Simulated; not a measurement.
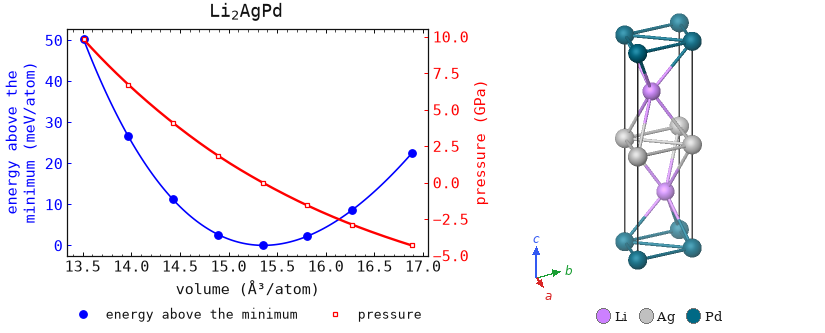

The figure shows the energy above the minimum and pressure against volume for Li₂AgPd, space group P-3m1 (No. 164) (cell built by us, not taken from a database). The conventional cell is drawn beside the plot.

Cell as given: a = 2.872 Å, b = 2.872 Å, c = 8.598 Å, α = 90.00°, β = 90.00°, γ = 120.00°; 4 atoms.

Method: third-order Birch-Murnaghan fit to density functional energies at scaled volumes of the given relaxed cell, shape and atoms relaxed at each volume; energies count from the fitted minimum; plane waves with PAW datasets, Γ-centred k mesh. Level: PBE, no spin polarisation.

- wave cutoff: 420 eV
- k mesh: 18×18×6
- occupations: Gaussian
- smearing width: 0.1 eV

How stiff is the solid, and where is its volume at rest?

A third-order Birch–Murnaghan fit gives V0 = 15.36 Å³/atom, B0 = 56.7 GPa and B′ = 4.7.

What does the pressure do across the range?

It falls from 9.82 GPa at volume 13.509 Å³/atom to −4.31 GPa at 16.886 Å³/atom, and changes sign near 15.35 Å³/atom.

The computed values:

```csv
volume (Å³/atom),energy above the minimum (meV/atom),pressure (GPa)
13.509,50.2,9.82
13.969,26.6,6.72
14.430,11.2,4.09
14.891,2.6,1.85
15.351,0.0,0.00
15.812,2.3,-1.57
16.272,8.7,-2.88
16.886,22.5,-4.31
```

Wall times with 4 atoms in the input, where recorded: PBE fixed-volume relaxation (7 runs), 27 to 40 s each; PBE cell relaxation, 51 s. They ran on one thread of Intel Xeon Platinum 8488C (Sapphire Rapids). The times give a sense of scale, and aren't a controlled comparison. The hosts were shared, and the program was a development build.
